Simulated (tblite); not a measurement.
## Run report: CH₁₂O₂SSi₄, geometry relaxation (part 1 of 4)

- system: CH₁₂O₂SSi₄
- method: GFN2-xTB geometry optimisation, gas phase (tblite 0.8.0)

It belongs to a series of runs on one base structure; here: H on Si replaced by OH.

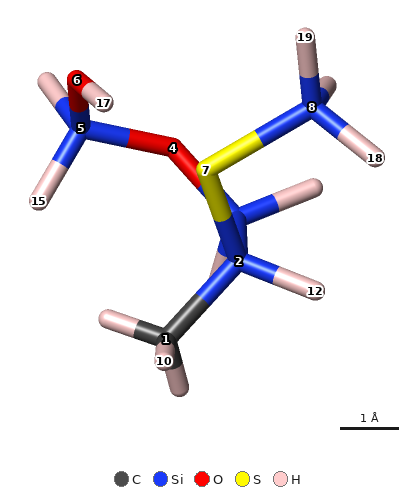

Fig. 1: The input geometry (stick view, seen at a tilt; atoms are numbered from 1 in the order of the input). Bond lengths as drawn: C–H 1.09 to 1.10 Å, C–Si 1.86 Å, H–O 0.98 Å, H–Si 1.47 to 1.48 Å, O–Si 1.65 to 1.67 Å, Si–Si 2.33 Å and S–Si 2.14 to 2.16 Å.

Key numbers

- outcome: converged
- total energy: −728.4770 eV
- hardware: 1 CPU thread, shared host
- wall time: 3.1 s
- peak memory: 0.18 GiB

Input file
```
{"job": {"kind": "relax", "xc": "GFN2-xTB", "basis": "xTB"}, "charge": 0, "multiplicity": 1}
C      0.920300    -2.105500     1.208500
Si     1.233200    -0.616300     0.137800
Si    -0.150800    -0.765400    -1.727700
O     -1.616500    -0.024300    -1.435300
Si    -2.819300    -0.020100    -0.287500
O     -2.561800     1.220600     0.763600
S      0.783200     1.135700     1.318600
Si     1.718500     2.557500     0.014500
H     -0.126800    -2.147000     1.538800
H      1.536300    -2.090700     2.109800
H      1.125200    -3.032400     0.668900
H      2.667400    -0.598100    -0.243800
H      0.489700    -0.065900    -2.858800
H     -0.370700    -2.186700    -2.096300
H     -2.785700    -1.284500     0.456700
H     -4.131900     0.157200    -0.942400
H     -1.667500     1.265700     1.165500
H      3.158300     2.242700    -0.087200
H      1.511200     3.913800     0.574100
H      1.082600     2.454400    -1.318400
```

The first line tells a small driver script what to run in tblite; the rest is the geometry in Å.

Run as:
```bash
OMP_NUM_THREADS=1 python <driver script> task.json out
```

Output
```
step      E/eV     max force
  0    -728.12937    1.061
  1    -728.21208    0.613
  2    -728.26298    0.524
  3    -728.28400    0.391
  4    -728.30544    0.341
  5    -728.31855    0.344
  6    -728.34291    0.371
  7    -728.36188    0.392
  8    -728.37375    0.323
  9    -728.37947    0.204
 10    -728.38407    0.177
 11    -728.38861    0.246
 12    -728.39336    0.219
 13    -728.39721    0.230
 14    -728.40009    0.210
 15    -728.40285    0.186
 16    -728.40594    0.203
 17    -728.40855    0.145
 18    -728.41057    0.114
 19    -728.41259    0.117
 20    -728.41487    0.167
 21    -728.41724    0.164
 22    -728.41943    0.126
 23    -728.42138    0.116
 24    -728.42336    0.111
 25    -728.42561    0.167
 26    -728.42773    0.155
 27    -728.42944    0.090
 28    -728.43112    0.121
 29    -728.43316    0.166
 30    -728.43549    0.147
 31    -728.43778    0.119
 32    -728.43968    0.101
 33    -728.44110    0.092
 34    -728.44224    0.085
 35    -728.44326    0.086
 36    -728.44435    0.081
 37    -728.44573    0.100
 38    -728.44717    0.095
 39    -728.44818    0.062
 40    -728.44871    0.051
 41    -728.44909    0.055
 42    -728.44955    0.074
 43    -728.45015    0.062
 44    -728.45079    0.053
 45    -728.45136    0.052
 46    -728.45186    0.069
 47    -728.45236    0.074
 48    -728.45283    0.050
 49    -728.45331    0.055
 50    -728.45387    0.069
 51    -728.45454    0.072
 52    -728.45515    0.054
 53    -728.45553    0.042
 54    -728.45574    0.032
 55    -728.45593    0.034
 56    -728.45621    0.038
 57    -728.45647    0.042
 58    -728.45670    0.032
 59    -728.45688    0.029
 60    -728.45710    0.031
 61    -728.45736    0.037
 62    -728.45764    0.045
 63    -728.45785    0.033
 64    -728.45797    0.027
 65    -728.45806    0.023
 66    -728.45818    0.025
 67    -728.45836    0.038
 68    -728.45864    0.047
 69    -728.45895    0.040
 70    -728.45919    0.031
 71    -728.45936    0.028
 72    -728.45955    0.032
 73    -728.45982    0.042
 74    -728.46013    0.040
 75    -728.46040    0.034
 76    -728.46059    0.034
 77    -728.46081    0.033
 78    -728.46118    0.051
 79    -728.46171    0.059
 80    -728.46224    0.051
 81    -728.46253    0.038
 82    -728.46272    0.033
 83    -728.46284    0.032
 84    -728.46313    0.028
 85    -728.46343    0.044
 86    -728.46388    0.052
 87    -728.46419    0.039
 88    -728.46436    0.029
 89    -728.46447    0.030
 90    -728.46462    0.031
 91    -728.46485    0.035
 92    -728.46518    0.043
 93    -728.46552    0.037
 94    -728.46585    0.040
 95    -728.46619    0.046
 96    -728.46651    0.051
 97    -728.46679    0.047
 98    -728.46712    0.049
 99    -728.46747    0.049
100    -728.46788    0.050
101    -728.46821    0.051
102    -728.46869    0.035
103    -728.46904    0.034
104    -728.46929    0.029
105    -728.46949    0.031
106    -728.46971    0.036
107    -728.46996    0.052
108    -728.47032    0.046
109    -728.47106    0.047
110    -728.47150    0.047
111    -728.47181    0.039
112    -728.47199    0.039
113    -728.47216    0.042
114    -728.47245    0.045
115    -728.47297    0.065
116    -728.47365    0.076
117    -728.47421    0.053
118    -728.47451    0.036
119    -728.47468    0.035
120    -728.47487    0.043
121    -728.47515    0.050
122    -728.47551    0.044
123    -728.47585    0.057
124    -728.47603    0.049
125    -728.47617    0.035
126    -728.47627    0.030
127    -728.47634    0.017
128    -728.47641    0.017
129    -728.47648    0.018
130    -728.47655    0.025
131    -728.47664    0.025
132    -728.47673    0.022
133    -728.47682    0.017
134    -728.47690    0.017
135    -728.47694    0.013
136    -728.47697    0.010
```

Trajectory as extended XYZ (Å, eV, eV/Å), 41 of the 137 frames kept, from step=0 to step=136
```
20
Properties=species:S:1:pos:R:3:forces:R:3 step=0 energy=-728.12937
C     0.9203   -2.1055    1.2085   -0.2730  -0.6440   0.7980
Si    1.2332   -0.6163    0.1378   -0.0530  -0.0450  -1.0240
Si   -0.1508   -0.7654   -1.7277   -0.6170   0.3910   0.0930
O    -1.6165   -0.0243   -1.4353    0.5940  -0.7240   0.2210
Si   -2.8193   -0.0201   -0.2875    0.0700   0.5720   0.1680
O    -2.5618    1.2206    0.7636    0.6150  -0.7450  -0.3970
S     0.7832    1.1357    1.3186    0.1560   0.3310   0.1340
Si    1.7185    2.5575    0.0145    0.0670   0.6010  -0.3330
H    -0.1268   -2.1470    1.5388    0.3170   0.0130  -0.0890
H     1.5363   -2.0907    2.1098   -0.0880  -0.1210  -0.0860
H     1.1252   -3.0324    0.6689    0.0090   0.2020   0.1090
H     2.6674   -0.5981   -0.2438   -0.1480   0.1150   0.1830
H     0.4897   -0.0659   -2.8588   -0.3660  -0.0160   0.0440
H    -0.3707   -2.1867   -2.0963   -0.0840   0.3530   0.0650
H    -2.7857   -1.2845    0.4567    0.1090   0.0150  -0.1080
H    -4.1319    0.1572   -0.9424    0.5870   0.1480   0.1010
H    -1.6675    1.2657    1.1655   -0.7270   0.1110  -0.2810
H     3.1583    2.2427   -0.0872   -0.3380   0.0340   0.0710
H     1.5112    3.9138    0.5741    0.0160  -0.5580  -0.0410
H     1.0826    2.4544   -1.3184    0.1540  -0.0350   0.3730
20
Properties=species:S:1:pos:R:3:forces:R:3 step=3 energy=-728.28400
C     0.9152   -2.1206    1.2308    0.0790   0.1820  -0.1260
Si    1.2231   -0.6298    0.0954   -0.1010  -0.1100   0.1510
Si   -0.1727   -0.7518   -1.7288    0.1710  -0.0930  -0.1230
O    -1.6011   -0.0608   -1.4152   -0.1940  -0.1130   0.1080
Si   -2.8104   -0.0121   -0.2881    0.0950  -0.3770  -0.0430
O    -2.5451    1.1917    0.7403   -0.1070   0.1440  -0.0670
S     0.7983    1.1553    1.3175    0.2100   0.0230  -0.2230
Si    1.7219    2.5811    0.0008   -0.0030  -0.1330   0.0530
H    -0.1219   -2.1486    1.5401   -0.0960  -0.0470   0.1030
H     1.5366   -2.0994    2.1154    0.0430  -0.0670   0.1400
H     1.1264   -3.0274    0.6753    0.0180  -0.0860   0.0640
H     2.6606   -0.5900   -0.2327   -0.0400   0.0810   0.0850
H     0.4633   -0.0650   -2.8576   -0.2920   0.1020  -0.1000
H    -0.3769   -2.1633   -2.0921   -0.0960   0.1090  -0.0050
H    -2.7785   -1.2806    0.4467    0.0690  -0.0450  -0.0850
H    -4.0957    0.1705   -0.9393    0.1990   0.2110  -0.1140
H    -1.6875    1.2751    1.1595    0.1600   0.1250   0.0990
H     3.1397    2.2452   -0.0834   -0.0050   0.0170   0.0050
H     1.5103    3.8889    0.5763   -0.0670   0.0970   0.1620
H     1.0892    2.4522   -1.3017   -0.0440  -0.0170  -0.0830
20
Properties=species:S:1:pos:R:3:forces:R:3 step=7 energy=-728.36188
C     0.9182   -2.1190    1.2464   -0.0840  -0.2370   0.2010
Si    1.2069   -0.6494    0.0982    0.1330   0.0590  -0.0580
Si   -0.1595   -0.7521   -1.7476   -0.0200   0.0060   0.0290
O    -1.6067   -0.1245   -1.3999    0.0540   0.0110  -0.1100
Si   -2.7903   -0.0555   -0.2746   -0.0200   0.2890   0.0410
O    -2.5325    1.1954    0.7109    0.0780  -0.0570   0.0380
S     0.8478    1.1555    1.2793   -0.2130  -0.1360   0.3000
Si    1.7235    2.5921   -0.0085    0.0530   0.2350  -0.1520
H    -0.1236   -2.1605    1.5635    0.0860  -0.0060   0.0290
H     1.5383   -2.1179    2.1403   -0.0420   0.0720  -0.0470
H     1.1299   -3.0368    0.7019   -0.0140   0.0100   0.0440
H     2.6429   -0.5645   -0.2025    0.0650  -0.0200  -0.0050
H     0.3667   -0.0270   -2.8972   -0.1190   0.1260  -0.1350
H    -0.4093   -2.1415   -2.0995    0.0070  -0.2320  -0.1240
H    -2.7554   -1.3196    0.4340   -0.0180  -0.2140   0.1220
H    -4.0233    0.2375   -0.9739    0.0250   0.0560  -0.0640
H    -1.6915    1.3123    1.1644   -0.0600   0.0240  -0.0510
H     3.1370    2.2517   -0.0821    0.0860   0.0650  -0.0560
H     1.4923    3.8861    0.6179   -0.0190  -0.1090  -0.0030
H     1.0833    2.4485   -1.3117    0.0210   0.0600   0.0000
20
Properties=species:S:1:pos:R:3:forces:R:3 step=10 energy=-728.38407
C     0.9155   -2.1303    1.2599    0.0260   0.0550  -0.0520
Si    1.2118   -0.6541    0.1021   -0.0130  -0.0550  -0.0130
Si   -0.1550   -0.7566   -1.7558   -0.0390  -0.0800  -0.0810
O    -1.6070   -0.1407   -1.4044   -0.0030   0.0300   0.0330
Si   -2.7845   -0.0561   -0.2681    0.0330  -0.0810  -0.0390
O    -2.5256    1.1973    0.7081   -0.0180  -0.0180   0.0430
S     0.8466    1.1474    1.2888   -0.0360   0.1020  -0.0020
Si    1.7267    2.6048   -0.0178   -0.0270  -0.1470   0.0940
H    -0.1217   -2.1660    1.5766   -0.0440  -0.0220   0.0560
H     1.5371   -2.1167    2.1480    0.0230   0.0400   0.0490
H     1.1299   -3.0434    0.7144   -0.0070  -0.0730   0.0280
H     2.6464   -0.5589   -0.1939    0.0910  -0.0370  -0.0080
H     0.3223   -0.0034   -2.9212   -0.1100   0.0010   0.0270
H    -0.4170   -2.1550   -2.1144    0.0880  -0.0210  -0.0730
H    -2.7508   -1.3451    0.4381   -0.0500   0.1530  -0.0440
H    -3.9990    0.2648   -0.9919    0.0310   0.0050   0.0050
H    -1.6916    1.3272    1.1641    0.0670   0.0180   0.0130
H     3.1450    2.2615   -0.0881   -0.0160   0.0900  -0.0510
H     1.4837    3.8801    0.6328   -0.0190  -0.0260   0.0010
H     1.0822    2.4540   -1.3179    0.0240   0.0650   0.0140
20
Properties=species:S:1:pos:R:3:forces:R:3 step=14 energy=-728.40009
C     0.9151   -2.1354    1.2682   -0.0040   0.0140   0.0160
Si    1.2162   -0.6651    0.0968   -0.0060   0.0070  -0.0240
Si   -0.1595   -0.7743   -1.7751    0.0520   0.0170   0.0570
O    -1.6019   -0.1496   -1.4035    0.0370  -0.0340   0.0120
Si   -2.7753   -0.0575   -0.2691   -0.0150   0.0980  -0.0060
O    -2.5185    1.1896    0.7164    0.0270   0.0010   0.0380
S     0.8347    1.1528    1.2960    0.0150  -0.1720  -0.1190
Si    1.7227    2.5918   -0.0079   -0.0070   0.0540  -0.0110
H    -0.1220   -2.1742    1.5971    0.0500   0.0210  -0.0200
H     1.5382   -2.1057    2.1589   -0.0070   0.0130  -0.0440
H     1.1276   -3.0603    0.7355   -0.0020   0.0350   0.0760
H     2.6641   -0.5646   -0.1871   -0.0980  -0.0380   0.0330
H     0.2609    0.0156   -2.9356   -0.0210  -0.0290   0.0030
H    -0.4013   -2.1743   -2.1464    0.0620   0.0130  -0.0490
H    -2.7600   -1.3369    0.4355   -0.0420  -0.0020   0.0200
H    -3.9733    0.2872   -1.0050   -0.0340  -0.0020  -0.0060
H    -1.6816    1.3416    1.1629    0.0230  -0.0250  -0.0200
H     3.1484    2.2908   -0.1051   -0.0190   0.0230  -0.0050
H     1.4726    3.8651    0.6437   -0.0150  -0.0080   0.0160
H     1.0878    2.4741   -1.3168    0.0040   0.0140   0.0320
20
Properties=species:S:1:pos:R:3:forces:R:3 step=17 energy=-728.40855
C     0.9158   -2.1321    1.2721   -0.0050  -0.0450   0.0390
Si    1.2151   -0.6736    0.0899   -0.0090  -0.1180  -0.0680
Si   -0.1536   -0.7830   -1.7784   -0.0160   0.0120  -0.0130
O    -1.5941   -0.1601   -1.3983   -0.0130  -0.0240   0.0500
Si   -2.7721   -0.0481   -0.2709   -0.0140   0.0190   0.0070
O    -2.5115    1.1868    0.7277    0.0100   0.0400   0.0050
S     0.8327    1.1306    1.2761   -0.0410  -0.0290   0.0600
Si    1.7184    2.5884   -0.0010    0.0370   0.1150  -0.0810
H    -0.1168   -2.1747    1.6058   -0.0480   0.0560   0.0000
H     1.5393   -2.0968    2.1597    0.0450   0.0540   0.0280
H     1.1265   -3.0658    0.7593    0.0260  -0.0160  -0.0210
H     2.6587   -0.5750   -0.1781    0.0170  -0.0320  -0.0140
H     0.2240    0.0195   -2.9413    0.0580  -0.0010  -0.0320
H    -0.3799   -2.1796   -2.1723    0.0440   0.0100  -0.0190
H    -2.7735   -1.3267    0.4349   -0.0430  -0.0190   0.0210
H    -3.9652    0.2992   -1.0128   -0.0340   0.0190  -0.0120
H    -1.6692    1.3450    1.1600    0.0440  -0.0300  -0.0050
H     3.1461    2.3113   -0.1152    0.0090  -0.0110   0.0220
H     1.4632    3.8573    0.6538   -0.0310   0.0050   0.0560
H     1.0910    2.4879   -1.3116   -0.0360  -0.0030  -0.0230
20
Properties=species:S:1:pos:R:3:forces:R:3 step=20 energy=-728.41487
C     0.9158   -2.1356    1.2800    0.0080  -0.0040  -0.0030
Si    1.2140   -0.6948    0.0772    0.0190   0.0070   0.0440
Si   -0.1522   -0.7880   -1.7844   -0.0380   0.0080  -0.0850
O    -1.5895   -0.1697   -1.3877   -0.0290  -0.0210   0.0330
Si   -2.7741   -0.0370   -0.2696   -0.0490  -0.0490   0.0570
O    -2.5042    1.1901    0.7377    0.0270   0.0160  -0.0390
S     0.8263    1.1115    1.2652    0.0700   0.1200  -0.0920
Si    1.7175    2.5970   -0.0030   -0.0600  -0.0870   0.0630
H    -0.1186   -2.1664    1.6120   -0.0020   0.0150   0.0160
H     1.5459   -2.0810    2.1629   -0.0060   0.0240   0.0140
H     1.1290   -3.0730    0.7754    0.0020  -0.0450   0.0180
H     2.6579   -0.5897   -0.1749    0.0500  -0.0360  -0.0420
H     0.2076    0.0211   -2.9489    0.0720   0.0090  -0.0180
H    -0.3553   -2.1831   -2.1956    0.0030   0.0040  -0.0090
H    -2.7922   -1.3187    0.4375   -0.0430   0.0260  -0.0050
H    -3.9660    0.3092   -1.0191    0.0210   0.0290   0.0130
H    -1.6525    1.3414    1.1564    0.0240  -0.0280  -0.0110
H     3.1462    2.3256   -0.1197    0.0030  -0.0130   0.0290
H     1.4514    3.8532    0.6696   -0.0300   0.0200   0.0570
H     1.0876    2.4988   -1.3115   -0.0410   0.0040  -0.0400
20
Properties=species:S:1:pos:R:3:forces:R:3 step=24 energy=-728.42336
C     0.9175   -2.1411    1.2915    0.0110   0.0450  -0.0300
Si    1.2171   -0.7211    0.0625    0.0300   0.0700  -0.0440
Si   -0.1565   -0.7906   -1.8059    0.0330   0.0000   0.0580
O    -1.5902   -0.1954   -1.3646   -0.0080  -0.0410  -0.0420
Si   -2.7841   -0.0305   -0.2580    0.0350   0.0070  -0.0320
O    -2.4853    1.1979    0.7394    0.0220  -0.0020  -0.0240
S     0.8328    1.1042    1.2337   -0.0360  -0.0660   0.0760
Si    1.7071    2.6034   -0.0022    0.0230   0.0810  -0.0720
H    -0.1179   -2.1535    1.6253    0.0470  -0.0310   0.0090
H     1.5516   -2.0566    2.1708   -0.0400  -0.0200  -0.0070
H     1.1317   -3.0911    0.8075   -0.0320   0.0150   0.0700
H     2.6650   -0.6180   -0.1790    0.0150  -0.0370  -0.0450
H     0.1977    0.0286   -2.9666    0.0350   0.0190   0.0160
H    -0.3249   -2.1857   -2.2311   -0.0470   0.0010  -0.0180
H    -2.8283   -1.3093    0.4430   -0.0540  -0.0380   0.0510
H    -3.9577    0.3352   -1.0260    0.0000   0.0380   0.0200
H    -1.6250    1.3312    1.1483    0.0120  -0.0190  -0.0140
H     3.1414    2.3429   -0.1177   -0.0570   0.0120   0.0160
H     1.4276    3.8447    0.7046   -0.0030  -0.0670  -0.0270
H     1.0752    2.5153   -1.3159    0.0120   0.0330   0.0380
```

Hardware: one thread of Arm Neoverse N1. The machine was shared with other jobs.
